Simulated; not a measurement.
All numbers are computed, not measured: non-relativistic Kohn-Sham, r2SCAN, spin-polarised, spherical densities, point nucleus (the in-house radial solver). The occupation of the 3s shell is varied from Ts⁺ ([Ne] 3s1 3p6 3d10 4s2 4p6 4d10 4f14 5s2 5p6 5d10 5f14 6s2 6p6 6d10 7s2 7p5 (high spin)) to Ts ([Rn] 5f14 6d10 7s2 7p5 (high spin)), with spherical fractional occupations. Wanted, and plotted below: the total energy less the straight line between the end points, and the eigenvalue of 3s↓ (the dashed line is minus the energy to take the whole electron out).

The curve is convex (below the straight line), with the largest deviation among the points computed, −11.90 eV, at 0.5. The end points differ by 8349 eV, the energy to take the electron out. The eigenvalue, which is the slope of the energy (Janak's theorem), moves from −8397 eV at 0 to −8302 eV at 1; for a straight line it would stay constant, and a parabola would sag by an eighth of this change, scaled to a whole electron, 11.90 eV. Convexity is the delocalisation error: fractional charges are too low in energy. The shell lies under occupied ones, so the straight line is a guide here rather than an exact condition.

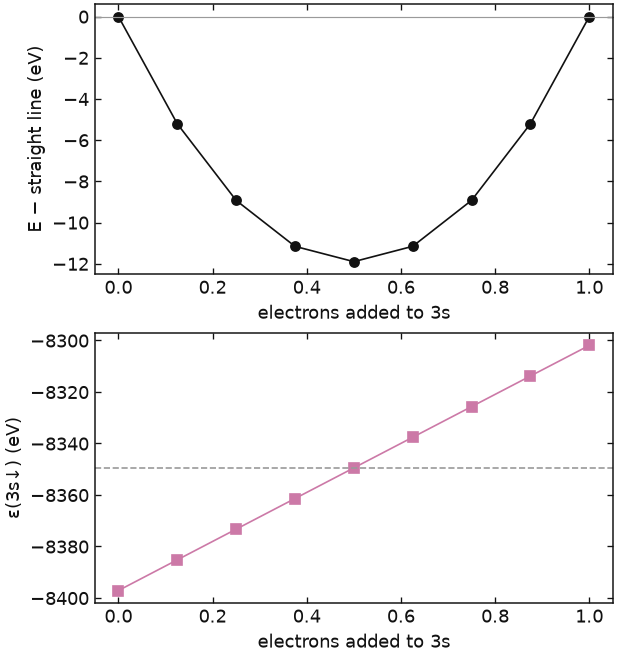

Timing: 9 timed runs behind this took 0.21 to 0.24 s of wall time each (median 0.22 s), on one thread of Arm Neoverse V2. The hosts were shared with other jobs, which can slow a run.
